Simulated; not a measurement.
# C6H5S (phs): levels of theory

The task, for C6H5S (phs): compare levels of theory; the runs are relaxing the atoms, single point and phonons.

Computed with an electronic-structure code (DFT PBE0, Gaussian basis def2-TZVPD, and further levels as typed in the inputs, unless a step's input says otherwise).

### 1 Starting point

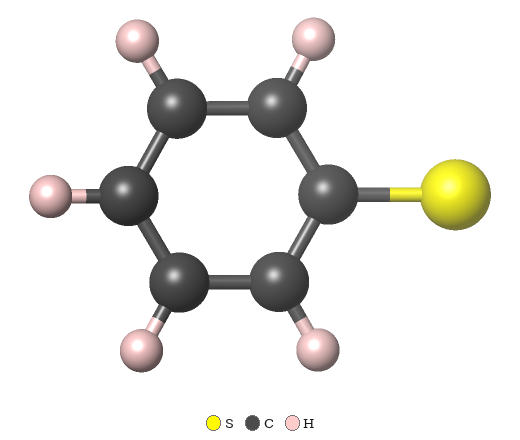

Start, viewed face on; sulfur yellow, carbon dark grey, hydrogen pink.

Structure file:

```xyz
12

S     2.7715   -0.2773   -0.7086
C     1.0432   -0.1399   -0.3088
C     0.2076   -1.2512   -0.4495
C    -1.1518   -1.1527   -0.1445
C    -1.6814    0.0585    0.2980
C    -0.8536    1.1720    0.4334
C     0.5061    1.0742    0.1288
H     0.6072   -2.2012   -0.7965
H    -1.7964   -2.0210   -0.2544
H    -2.7398    0.1352    0.5339
H    -1.2672    2.1181    0.7732
H     1.1351    1.9546    0.2321
```

### 2 Relaxing the atoms: C6H5S (phs)

input.yaml

```yaml
crystal:
  periodic: [false, false, false]
  atoms:
    - { symbol: S, position_ang: [2.77153, -0.27735, -0.7086] }
    - { symbol: C, position_ang: [1.04318, -0.13995, -0.30883] }
    - { symbol: C, position_ang: [0.20755, -1.25125, -0.44946] }
    - { symbol: C, position_ang: [-1.15177, -1.15273, -0.14448] }
    - { symbol: C, position_ang: [-1.68137, 0.05845, 0.29798] }
    - { symbol: C, position_ang: [-0.85364, 1.17203, 0.43344] }
    - { symbol: C, position_ang: [0.50608, 1.07417, 0.12884] }
    - { symbol: H, position_ang: [0.6072, -2.20119, -0.79646] }
    - { symbol: H, position_ang: [-1.79638, -2.02102, -0.25436] }
    - { symbol: H, position_ang: [-2.7398, 0.1352, 0.53387] }
    - { symbol: H, position_ang: [-1.26723, 2.11813, 0.77325] }
    - { symbol: H, position_ang: [1.13507, 1.95455, 0.23212] }
magnetization:
  spin_polarized: true
  initial_magnetization: 1
basis:
  gaussian: { orbitals: def2-TZVPD }
hamiltonian:
  xc: pbe0
relax:
  f_tol: 0.004
  max_steps: 80
output:
  orbitals: {}
```

Command:

```bash
$ dft run input.yaml --threads 4 --pin off --max-ram 10240MiB --backend cpu --events-out ev --progress --plain --runs-dir out
```

The log of the run, cut to the lines that bear on the results:

```text
Warning: RAYON_NUM_THREADS=4 ignored (pool sized by the plan → 4); use --threads N
[...]
Functional definition: PBE0
[...]
1614 factors; their error is unknown
[...]
mean field -17129.06478016 eV, -629.4815201737 hartree, gradient 3.3e-6 eV, S^2 0.770540; 2 other end points of the search recorded, 0 dependent functions left out
[...]
reference -17129.06482825 eV, -629.4815219411 hartree; 29, 28 occupied and 284, 285 virtual orbitals, 1614 factors
relax step   1: F+E_penalty+E_count = -17129.06478016 eV  Δ(F+E_penalty+E_count) = +0.000e0 eV  max|allowed force component| = 1.534e0 eV/Å  Δτ_max = 0.0000 Å  (130 SCF iters, accepted)
[...]
relax step   4: F+E_penalty+E_count = -17129.13857494 eV  Δ(F+E_penalty+E_count) = -3.329e-3 eV  max|allowed force component| = 5.956e-2 eV/Å  Δτ_max = 0.0185 Å  (67 SCF iters, accepted)
[...]
relax step   5: F+E_penalty+E_count = -17129.13870429 eV  Δ(F+E_penalty+E_count) = -1.293e-4 eV  max|allowed force component| = 3.210e-3 eV/Å  Δτ_max = 0.0024 Å  (59 SCF iters, accepted)
1614 factors; their error is unknown
[...]
mean field -17129.13870429 eV, -629.4842368354 hartree, gradient 1.9e-5 eV, S^2 0.776213; 3 other end points of the search recorded, 0 dependent functions left out
[...]
reference -17129.13875235 eV, -629.4842386017 hartree; 29, 28 occupied and 284, 285 virtual orbitals, 1614 factors
Total energy: -17129.13875235 eV, -629.4842386017 hartree
Atom 0 at     2.710350    -0.261488    -0.691499 Å, force    -0.000425     0.000036     0.000150 eV/Å
Atom 1 at     1.048067    -0.140260    -0.317780 Å, force     0.002555    -0.000185    -0.000444 eV/Å
Atom 2 at     0.196087    -1.256621    -0.449379 Å, force    -0.002858     0.001583     0.001012 eV/Å
Atom 3 at    -1.146134    -1.154132    -0.146476 Å, force     0.001458    -0.000886    -0.000604 eV/Å
Atom 4 at    -1.671137     0.058090     0.293365 Å, force    -0.002241     0.000112     0.000666 eV/Å
Atom 5 at    -0.846882     1.171861     0.430071 Å, force     0.001627     0.000812    -0.000344 eV/Å
Atom 6 at     0.496497     1.078458     0.129375 Å, force    -0.003209    -0.001269     0.000418 eV/Å
Atom 7 at     0.621244    -2.191951    -0.792831 Å, force     0.000511    -0.001101    -0.000522 eV/Å
Atom 8 at    -1.792548    -2.017977    -0.250969 Å, force     0.001396    -0.000977    -0.000589 eV/Å
Atom 9 at    -2.726208     0.135077     0.530430 Å, force    -0.001277     0.000032     0.000377 eV/Å
Atom 10 at    -1.261073     2.113054     0.772999 Å, force     0.001623     0.000790    -0.000170 eV/Å
Atom 11 at     1.152157     1.934929     0.230004 Å, force     0.000841     0.001054     0.000051 eV/Å
Dipole moment:    -0.620138     0.045228     0.139415 e Å
```

It took 4.7 min on 4 threads of Intel Xeon Platinum 8259CL at 2.50GHz (Skylake/Cascade Lake), shared host; peak memory 1.9 GiB.

Relaxation path:

| step | energy from step 1 (eV) | largest force component (eV/Å) |
| --- | --- | --- |
| 1 | 0.0000 | 1.5338 |
| 2 | -0.0484 | 1.1698 |
| 3 | -0.0705 | 0.2057 |
| 4 | -0.0738 | 0.0596 |
| 5 | -0.0739 | 0.0032 |

Step 1 is the start.

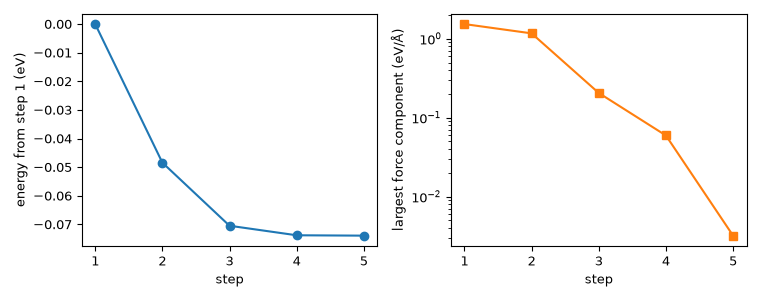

Energy and largest force along the relaxation.

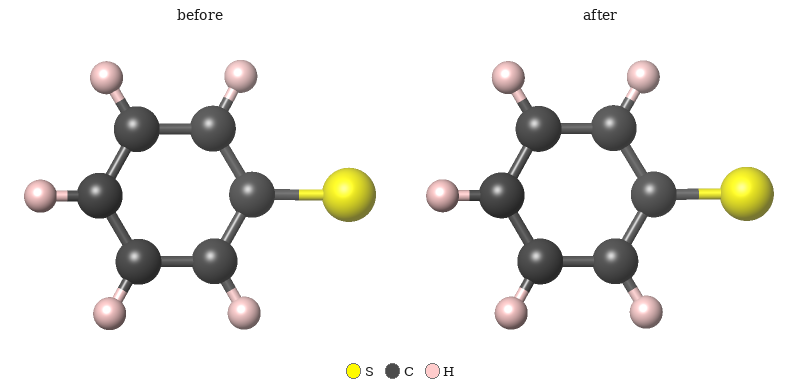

The structure before (left) and after (right) the relaxation, drawn at the same scale.

Before: Bond lengths: S1–C2 1.779 Å, C2–C3 1.398 Å, C3–C4 1.397 Å, C4–C5 1.394 Å, C5–C6 1.394 Å, C2–C7 1.398 Å, C6–C7 1.397 Å, C3–H8 1.087 Å, C4–H9 1.087 Å, C5–H10 1.087 Å, C6–H11 1.087 Å, C7–H12 1.087 Å. Angles (14 of 18 angles, heavy atoms first): S1–C2–C3 119.8°, S1–C2–C7 120.7°, C3–C2–C7 119.5°, C2–C3–C4 120.3°, C3–C4–C5 120.0°, C4–C5–C6 120.0°, C5–C6–C7 120.1°, C2–C7–C6 120.2°, C2–C3–H8 120.5°, C4–C3–H8 119.3°, C3–C4–H9 119.9°, C5–C4–H9 120.1°, C4–C5–H10 120.0°, C6–C5–H10 120.0°.

After: Bond lengths: S1–C2 1.708 Å, C2–C3 1.410 Å, C3–C4 1.380 Å, C4–C5 1.392 Å, C5–C6 1.392 Å, C2–C7 1.410 Å, C6–C7 1.380 Å, C3–H8 1.083 Å, C4–H9 1.084 Å, C5–H10 1.084 Å, C6–H11 1.084 Å, C7–H12 1.083 Å. Angles (14 of 18 angles, heavy atoms first): S1–C2–C3 120.7°, S1–C2–C7 120.7°, C3–C2–C7 118.5°, C2–C3–C4 120.6°, C3–C4–C5 120.1°, C4–C5–C6 120.3°, C5–C6–C7 120.1°, C2–C7–C6 120.6°, C2–C3–H8 118.4°, C4–C3–H8 121.0°, C3–C4–H9 120.0°, C5–C4–H9 120.0°, C4–C5–H10 119.9°, C6–C5–H10 119.9°.

### 3 Single point: LDA, Gaussian basis def2-TZVPD

It takes the final geometry of step 2.

input.yaml

```yaml
crystal:
  periodic: [false, false, false]
  atoms:
    - { symbol: S, position_ang: [2.71034964, -0.26148836, -0.69149907] }
    - { symbol: C, position_ang: [1.04806652, -0.14025999, -0.31777969] }
    - { symbol: C, position_ang: [0.19608697, -1.25662093, -0.44937929] }
    - { symbol: C, position_ang: [-1.14613389, -1.15413233, -0.1464757] }
    - { symbol: C, position_ang: [-1.67113654, 0.05809027, 0.29336542] }
    - { symbol: C, position_ang: [-0.84688212, 1.17186115, 0.43007147] }
    - { symbol: C, position_ang: [0.49649682, 1.0784583, 0.12937469] }
    - { symbol: H, position_ang: [0.62124442, -2.19195074, -0.79283113] }
    - { symbol: H, position_ang: [-1.79254764, -2.01797711, -0.25096943] }
    - { symbol: H, position_ang: [-2.72620782, 0.13507697, 0.53042993] }
    - { symbol: H, position_ang: [-1.261073, 2.11305401, 0.77299876] }
    - { symbol: H, position_ang: [1.15215664, 1.93492877, 0.23000404] }
magnetization:
  spin_polarized: true
  initial_magnetization: 1
basis:
  gaussian: { orbitals: def2-TZVPD }
hamiltonian:
  xc: lda
```

Command:

```bash
$ dft run input.yaml --threads 4 --pin off --max-ram 10240MiB --backend cpu --events-out ev --progress --plain --runs-dir out
```

The log of the run:

```text
Warning: RAYON_NUM_THREADS=4 ignored (pool sized by the plan → 4); use --threads N
Engine: dft, x86_64-unknown-linux-gnu
Functional definition: SPW92
  exchange = slater_x
  correlation = pw_c
1592 factors; their error is unknown
mean field evaluation 1: about -17014.3347 eV, gradient 7.5e1 eV
mean field evaluation 2: about -16377.1213 eV, gradient 3.0e2 eV
mean field evaluation 4: about -17029.8654 eV, gradient 5.0e1 eV
mean field evaluation 8: about -17045.1661 eV, gradient 2.8e-1 eV
mean field evaluation 16: about -17045.1037 eV, gradient 1.5e-2 eV
mean field evaluation 32: about -17045.1037 eV, gradient 4.2e-6 eV
mean field -17045.10373631 eV, -626.3960087230 hartree, gradient 4.2e-6 eV, S^2 0.753188; 3 other end points of the search recorded, 0 dependent functions left out
reference -17045.10380117 eV, -626.3960111067 hartree; 29, 28 occupied and 284, 285 virtual orbitals, 1592 factors
Total energy: -17045.10380117 eV, -626.3960111067 hartree
```

Wall time 18 s (4 threads of Intel Xeon Platinum 8259CL at 2.50GHz (Skylake/Cascade Lake), shared host); peak memory 1.3 GiB.

### 4 Single point: PBE, Gaussian basis def2-TZVPD

It takes the final geometry of step 2.

input.yaml, as its differences from that of step 3:

```diff
@@ -21,2 +21,2 @@
 hamiltonian:
-  xc: lda
+  xc: pbe
```

Command:

```bash
$ dft run input.yaml --threads 4 --pin off --max-ram 10240MiB --backend cpu --events-out ev --progress --plain --runs-dir out
```

The log of the run:

```text
Warning: RAYON_NUM_THREADS=4 ignored (pool sized by the plan → 4); use --threads N
[... 1 set-up line as earlier in the session ...]
Functional definition: PBE
  parameter kappa = 0.804
  parameter beta = 0.06672455060314922
  exchange = pbe_x(kappa = kappa, mu = beta*pi^2/3)
  correlation = pbe_c(beta = beta)
1592 factors; their error is unknown
mean field evaluation 1: about -17098.9032 eV, gradient 7.2e1 eV
mean field evaluation 2: about -16508.0190 eV, gradient 2.8e2 eV
mean field evaluation 4: about -17112.2358 eV, gradient 5.1e1 eV
mean field evaluation 8: about -17127.6962 eV, gradient 2.6e0 eV
mean field evaluation 16: about -17127.6792 eV, gradient 5.5e-2 eV
mean field evaluation 32: about -17127.6792 eV, gradient 2.4e-5 eV
mean field -17127.67919962 eV, -629.4306010280 hartree, gradient 1.2e-5 eV, S^2 0.757815; 3 other end points of the search recorded, 0 dependent functions left out
reference -17127.67926658 eV, -629.4306034888 hartree; 29, 28 occupied and 284, 285 virtual orbitals, 1592 factors
Total energy: -17127.67926658 eV, -629.4306034888 hartree
```

Wall time 29 s (4 threads of Intel Xeon Platinum 8259CL at 2.50GHz (Skylake/Cascade Lake), shared host); peak memory 1.3 GiB.

### 5 Single point: r2SCAN, Gaussian basis def2-TZVPD

It takes the final geometry of step 2.

input.yaml, as its differences from that of step 4:

```diff
@@ -21,2 +21,4 @@
 hamiltonian:
-  xc: pbe
+  xc: r2scan
+output:
+  orbitals: {}
```

Command:

```bash
$ dft run input.yaml --threads 4 --pin off --max-ram 10240MiB --backend cpu --events-out ev --progress --plain --runs-dir out
```

The log of the run:

```text
Warning: RAYON_NUM_THREADS=4 ignored (pool sized by the plan → 4); use --threads N
[... 1 set-up line as earlier in the session ...]
Functional definition: r2SCAN
  parameter k0 = 0.174
  parameter k1 = 0.065
  parameter a1 = 4.9479
  exchange = r2scan_x(k0 = k0, k1 = k1, a1 = a1)
  correlation = r2scan_c
1592 factors; their error is unknown
mean field evaluation 1: about -17113.7448 eV, gradient 6.4e1 eV
mean field evaluation 2: about -16908.8629 eV, gradient 1.8e2 eV
mean field evaluation 4: about -17125.0491 eV, gradient 4.0e1 eV
mean field evaluation 8: about -17135.9080 eV, gradient 2.3e0 eV
mean field evaluation 16: about -17136.0642 eV, gradient 1.8e0 eV
mean field evaluation 32: about -17135.1630 eV, gradient 8.6e0 eV
mean field -17136.12661260 eV, -629.7410377291 hartree, gradient 6.3e-6 eV, S^2 0.781318; 3 other end points of the search recorded, 0 dependent functions left out
reference -17136.12664039 eV, -629.7410387504 hartree; 29, 28 occupied and 284, 285 virtual orbitals, 1592 factors
Total energy: -17136.12664039 eV, -629.7410387504 hartree
```

It took 94 s on 4 threads of Intel Xeon Platinum 8259CL at 2.50GHz (Skylake/Cascade Lake), shared host; peak memory 1.4 GiB.

### 6 Single point: custom functional, Gaussian basis def2-TZVPD

It takes the final geometry of step 2.

input.yaml, as its differences from that of step 5:

```diff
@@ -21,4 +21,2 @@
 hamiltonian:
-  xc: r2scan
-output:
-  orbitals: {}
+  xc: { name: B3LYP }
```

Command:

```bash
$ dft run input.yaml --threads 4 --pin off --max-ram 10240MiB --backend cpu --events-out ev --progress --plain --runs-dir out
```

The log of the run:

```text
Warning: RAYON_NUM_THREADS=4 ignored (pool sized by the plan → 4); use --threads N
[... 1 set-up line as earlier in the session ...]
Functional definition: B3LYP
  parameter a0 = 0.2
  parameter ax = 0.72
  parameter ac = 0.81
  exchange = (1 - a0 - ax)*slater_x + ax*b88_x + a0*exact_x
  correlation = (1 - ac)*vwn_rpa_c + ac*lyp_c
1595 factors; their error is unknown
mean field evaluation 1: about -17122.7764 eV, gradient 5.9e1 eV
mean field evaluation 2: about -17005.9427 eV, gradient 1.4e2 eV
mean field evaluation 4: about -17139.7596 eV, gradient 1.3e1 eV
mean field evaluation 8: about -17140.7327 eV, gradient 1.9e-1 eV
mean field evaluation 16: about -17140.7281 eV, gradient 1.8e-2 eV
mean field evaluation 32: about -17141.1507 eV, gradient 2.6e-5 eV
mean field -17141.15072688 eV, -629.9256705234 hartree, gradient 1.0e-5 eV, S^2 0.767598; 2 other end points of the search recorded, 0 dependent functions left out
reference -17141.15105322 eV, -629.9256825164 hartree; 29, 28 occupied and 284, 285 virtual orbitals, 1595 factors
Total energy: -17141.15105322 eV, -629.9256825164 hartree
```

Run time: 73 s. Hardware: 4 threads of Intel Xeon Platinum 8259CL at 2.50GHz (Skylake/Cascade Lake), shared host; peak memory 1.9 GiB.

### 7 Single point

It takes the final geometry of step 2.

input.yaml, as its differences from that of step 6:

```diff
@@ -21,2 +21,2 @@
 hamiltonian:
-  xc: { name: B3LYP }
+  xc: { name: wB97X-V }
```

Command:

```bash
$ dft run input.yaml --threads 4 --pin off --max-ram 10240MiB --backend cpu --events-out ev --progress --plain --runs-dir out
```

The log of the run, cut to the lines that bear on the results:

```text
Warning: RAYON_NUM_THREADS=4 ignored (pool sized by the plan → 4); use --threads N
[...]
Functional definition: wB97X-V
[...]
      + integral(e_c_pw_opposite_spin*poly(b97_u_opposite, cos0, cos1)) + vv10(b, c)
1595 factors; their error is unknown
506 factors; integrals over basis functions are off by at most 1.9e-5 eV
[...]
mean field -17136.95357232 eV, -629.7714279383 hartree, gradient 2.6e-5 eV, S^2 0.787509; 2 other end points of the search recorded, 0 dependent functions left out
reference -17136.95356953 eV, -629.7714278361 hartree; 29, 28 occupied and 284, 285 virtual orbitals, 1595 factors
Total energy: -17136.95356953 eV, -629.7714278361 hartree
```

Wall time 84 s (4 threads of Intel Xeon Platinum 8259CL at 2.50GHz (Skylake/Cascade Lake), shared host); peak memory 2.4 GiB.

### 8 Single point

It takes the final geometry of step 2.

input.yaml, as its differences from that of step 7:

```diff
@@ -21,2 +21,4 @@
 hamiltonian:
-  xc: { name: wB97X-V }
+  xc: { name: wB97M-V }
+output:
+  orbitals: {}
```

Command:

```bash
$ dft run input.yaml --threads 4 --pin off --max-ram 10240MiB --backend cpu --events-out ev --progress --plain --runs-dir out
```

The log of the run, cut to the lines that bear on the results:

```text
Warning: RAYON_NUM_THREADS=4 ignored (pool sized by the plan → 4); use --threads N
[...]
Functional definition: wB97M-V
[...]
  gx(w, u) = 1 - cx + cx01*u + cx10*w
  gss(w, u) = css00 + css04*u^4 + css10*w + css20*w^2 + css43*w^4*u^3
  gos(w, u) = cos00 + cos10*w + (cos20 + cos21*u)*w^2 + (cos60 + cos61*u)*w^6
[...]
      + integral(e_c_pw_mod_opposite_spin*gos(b97_w_opposite, b97_u_opposite)) + vv10(b, c)
1595 factors; their error is unknown
506 factors; integrals over basis functions are off by at most 1.9e-5 eV
[...]
mean field -17137.34453966 eV, -629.7857957231 hartree, gradient 2.6e-5 eV, S^2 0.775622; 2 other end points of the search recorded, 0 dependent functions left out
reference -17137.34461796 eV, -629.7857986005 hartree; 29, 28 occupied and 284, 285 virtual orbitals, 1595 factors
Total energy: -17137.34461796 eV, -629.7857986005 hartree
```

Run time: 88 s. Hardware: 4 threads of Intel Xeon Platinum 8259CL at 2.50GHz (Skylake/Cascade Lake), shared host; peak memory 2.5 GiB.

### 9 Single point: Hartree-Fock, Gaussian basis def2-TZVPD

It takes the final geometry of step 2.

input.yaml, as its differences from that of step 8:

```diff
@@ -21,4 +21,2 @@
 hamiltonian:
-  xc: { name: wB97M-V }
-output:
-  orbitals: {}
+  xc: hf
```

Command:

```bash
$ dft run input.yaml --threads 4 --pin off --max-ram 10240MiB --backend cpu --events-out ev --progress --plain --runs-dir out
```

The log of the run:

```text
Warning: RAYON_NUM_THREADS=4 ignored (pool sized by the plan → 4); use --threads N
[... 1 set-up line as earlier in the session ...]
Functional definition: HF
  exchange = exact_x
  correlation = 0
2134 factors; their error is unknown
mean field evaluation 1: about -17076.8530 eV, gradient 2.5e1 eV
mean field evaluation 2: about -17080.2864 eV, gradient 1.0e1 eV
mean field evaluation 4: about -17081.1368 eV, gradient 1.6e0 eV
mean field evaluation 8: about -17081.3541 eV, gradient 7.5e-1 eV
mean field evaluation 16: about -17081.6642 eV, gradient 1.9e-4 eV
mean field evaluation 32: about -17081.6243 eV, gradient 3.8e-1 eV
mean field evaluation 64: about -17080.9763 eV, gradient 2.6e0 eV
mean field evaluation 96: about -17081.4246 eV, gradient 8.5e-2 eV
mean field -17081.66419149 eV, -627.7395806695 hartree, gradient 2.4e-5 eV, S^2 1.293151; 3 other end points of the search recorded, 0 dependent functions left out
reference -17081.66419149 eV, -627.7395806695 hartree; 29, 28 occupied and 284, 285 virtual orbitals, 2134 factors
Total energy: -17081.66419149 eV, -627.7395806695 hartree
```

Run time: 80 s. Hardware: 4 threads of Intel Xeon Platinum 8259CL at 2.50GHz (Skylake/Cascade Lake), shared host; peak memory 2 GiB.

### 10 Single point: PBE0, Gaussian basis def2-SVP

It takes the final geometry of step 2.

input.yaml, as its differences from that of step 9:

```diff
@@ -19,4 +19,4 @@
 basis:
-  gaussian: { orbitals: def2-TZVPD }
+  gaussian: { orbitals: def2-SVP }
 hamiltonian:
-  xc: hf
+  xc: pbe0
```

Command:

```bash
$ dft run input.yaml --threads 4 --pin off --max-ram 10240MiB --backend cpu --events-out ev --progress --plain --runs-dir out
```

The log of the run:

```text
Warning: RAYON_NUM_THREADS=4 ignored (pool sized by the plan → 4); use --threads N
[... 2 set-up lines as earlier in the session ...]
  parameter a = 0.25
[... 2 set-up lines as earlier in the session ...]
  exchange = (1 - a)*pbe_x(kappa = kappa, mu = beta*pi^2/3) + a*exact_x
[... 1 set-up line as earlier in the session ...]
1289 factors; integrals over basis functions are off by at most 1.4e-3 eV
mean field evaluation 1: about -17108.6968 eV, gradient 4.0e1 eV
mean field evaluation 2: about -17089.4138 eV, gradient 6.8e1 eV
mean field evaluation 4: about -17117.8320 eV, gradient 6.9e0 eV
mean field evaluation 8: about -17118.3722 eV, gradient 8.0e-1 eV
mean field evaluation 16: about -17118.3757 eV, gradient 6.1e-3 eV
mean field evaluation 32: about -17118.6691 eV, gradient 6.5e-1 eV
mean field -17118.76137337 eV, -629.1028769582 hartree, gradient 1.7e-5 eV, S^2 0.775409; 2 other end points of the search recorded, 0 dependent functions left out
reference -17118.76139748 eV, -629.1028778441 hartree; 29, 28 occupied and 98, 99 virtual orbitals, 1289 factors
Total energy: -17118.76139748 eV, -629.1028778441 hartree
```

Wall time 6 s (4 threads of Intel Xeon Platinum 8259CL at 2.50GHz (Skylake/Cascade Lake), shared host); peak memory 0.48 GiB.

### 11 Single point: PBE0, Gaussian basis def2-SVPD

It takes the final geometry of step 2.

input.yaml, as its differences from that of step 10:

```diff
@@ -19,4 +19,6 @@
 basis:
-  gaussian: { orbitals: def2-SVP }
+  gaussian: { orbitals: def2-SVPD }
 hamiltonian:
   xc: pbe0
+output:
+  orbitals: {}
```

Command:

```bash
$ dft run input.yaml --threads 4 --pin off --max-ram 10240MiB --backend cpu --events-out ev --progress --plain --runs-dir out
```

The log of the run, cut to the lines that bear on the results:

```text
Warning: RAYON_NUM_THREADS=4 ignored (pool sized by the plan → 4); use --threads N
[... 7 set-up lines as earlier in the session ...]
1609 factors; their error is unknown
mean field evaluation 1: about -17112.5562 eV, gradient 3.5e1 eV
mean field evaluation 2: about -17105.0179 eV, gradient 5.0e1 eV
mean field evaluation 4: about -17119.0676 eV, gradient 2.3e0 eV
mean field evaluation 8: about -17119.1027 eV, gradient 2.5e-1 eV
mean field evaluation 16: about -17119.1321 eV, gradient 1.1e-3 eV
mean field evaluation 32: about -17119.0343 eV, gradient 6.8e-1 eV
mean field -17119.13210074 eV, -629.1165009379 hartree, gradient 1.6e-5 eV, S^2 0.775612; 2 other end points of the search recorded, 0 dependent functions left out
reference -17119.13214106 eV, -629.1165024195 hartree; 29, 28 occupied and 158, 159 virtual orbitals, 1609 factors
Total energy: -17119.13214106 eV, -629.1165024195 hartree
```

It took 10 s on 4 threads of Intel Xeon Platinum 8259CL at 2.50GHz (Skylake/Cascade Lake), shared host; peak memory 0.73 GiB.

### 12 Single point: PBE0, Gaussian basis def2-TZVP

It takes the final geometry of step 2.

input.yaml, as its differences from that of step 11:

```diff
@@ -19,6 +19,4 @@
 basis:
-  gaussian: { orbitals: def2-SVPD }
+  gaussian: { orbitals: def2-TZVP }
 hamiltonian:
   xc: pbe0
-output:
-  orbitals: {}
```

Command:

```bash
$ dft run input.yaml --threads 4 --pin off --max-ram 10240MiB --backend cpu --events-out ev --progress --plain --runs-dir out
```

The log of the run, cut to the lines that bear on the results:

```text
Warning: RAYON_NUM_THREADS=4 ignored (pool sized by the plan → 4); use --threads N
[... 7 set-up lines as earlier in the session ...]
1571 factors; their error is unknown
mean field evaluation 1: about -17113.8092 eV, gradient 5.3e1 eV
mean field evaluation 2: about -17075.6279 eV, gradient 9.7e1 eV
mean field evaluation 4: about -17128.3757 eV, gradient 8.0e0 eV
mean field evaluation 8: about -17128.6986 eV, gradient 3.5e-1 eV
mean field evaluation 16: about -17128.7163 eV, gradient 2.8e-3 eV
mean field evaluation 32: about -17129.1051 eV, gradient 4.6e-5 eV
mean field -17129.10513943 eV, -629.4830033495 hartree, gradient 8.4e-6 eV, S^2 0.776199; 2 other end points of the search recorded, 0 dependent functions left out
reference -17129.10516984 eV, -629.4830044673 hartree; 29, 28 occupied and 224, 225 virtual orbitals, 1571 factors
Total energy: -17129.10516984 eV, -629.4830044673 hartree
```

It took 23 s on 4 threads of Intel Xeon Platinum 8259CL at 2.50GHz (Skylake/Cascade Lake), shared host; peak memory 1.4 GiB.

(Part 1 of 2 ends here.)
